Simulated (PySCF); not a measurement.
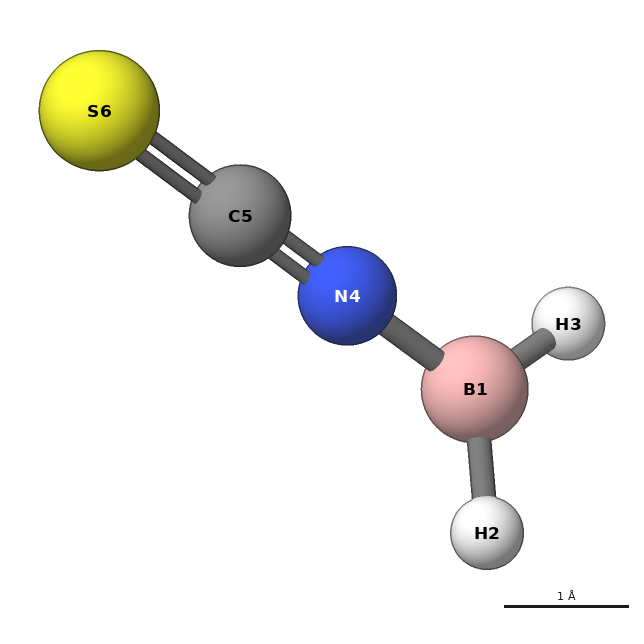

The atoms are numbered. The computed structure is the end point of a PBE0-D3(BJ)/def2-SVP optimisation. No frequency run is at hand to confirm it as a minimum.

Question: Describe the coordination of atom 1.

Answer: B1 has 3 neighbours (H2 at 1.21, H3 at 1.21, N4 at 1.40 Å); the arrangement is trigonal planar.

Question: How are the neighbours of atom 4 arranged?

Answer: N4 has 2 neighbours (B1 at 1.40, C5 at 1.20 Å); the arrangement is linear.

Question: How are the neighbours of atom 5 arranged?

Answer: C5 has 2 neighbours (N4 at 1.20, S6 at 1.57 Å); the arrangement is linear.

The PBE0-D3(BJ)/def2-SVP geometry optimisation behind this (6 atoms in its input) took 6.1 s of wall time on one thread (processor not recorded).
